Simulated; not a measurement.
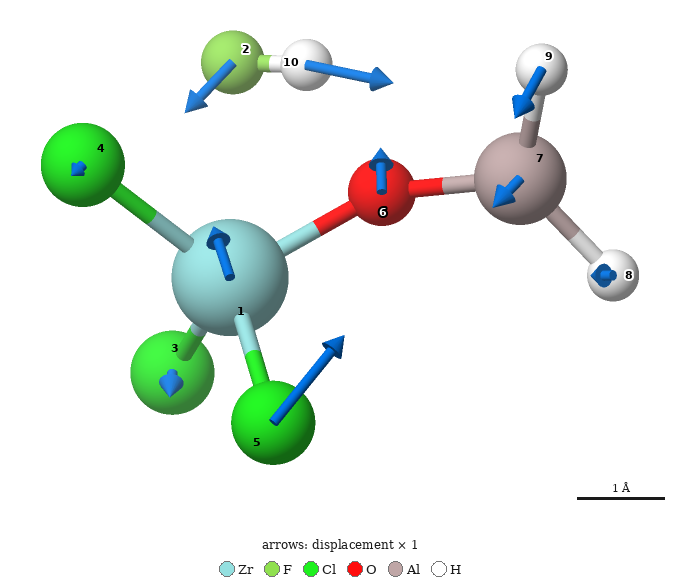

A relaxation of ZrAlH$_{3}$OCl$_{3}$F. The starting structure is drawn; blue arrows show the displacements, at their true length. The two geometries are superimposed by the best rigid fit.

Style: ball-and-stick. Shown at a tilt.

The run was meant to prepare an end point of a later path (reaction) calculation, from a guessed geometry; whether the relaxed structure still is that end point isn't judged here.

Computed with RKS PBE/def2-SVP. (no spin polarisation; force threshold 0.03 eV/Å; at most 50 steps)

What happened in the run?

The atom that moves furthest after the best rigid fit is Cl5 (1.35 Å). Largest moves by element: Cl 1.35 Å, H 1.12 Å, F 0.82 Å, Zr 0.81 Å, O 0.62 Å, Al 0.49 Å. Among the contacts that change: Cl5–Al7 4.145 → 2.318 Å, F2–H10 0.933 → 2.545 Å, Zr1–F2 3.170 → 1.909 Å, O6–H10 2.203 → 0.977 Å. New bonds form, among them: Cl5–Al7 (4.15 → 2.32 Å), O6–H10 (2.20 → 0.98 Å), Zr1–F2 (3.17 → 1.91 Å). Bonds break, among them: F2–H10 (0.93 → 2.55 Å). Among the angles between lasting bonds that change: Cl5–Zr1–O6 103.1° → 71.7°, Zr1–O6–Al7 142.9° → 117.2°, Cl3–Zr1–Cl5 106.8° → 93.1°. After 21 accepted moves (22 points after the start) the energy has fallen by 40.9 kcal/mol. Largest force component: 1.3 eV/Å at the start, 0.01 eV/Å at the end. The line search rejected the trial step at point 18 of the run, counted from 0. The run took 81 s on 4 threads of Arm Neoverse V1, with other jobs on the host, peak memory 0.24 GiB.

Limits of the set-up: the start holds two separate molecules, 2.2 Å apart at their closest, whose relative position is a soft coordinate and is computed without a dispersion correction.
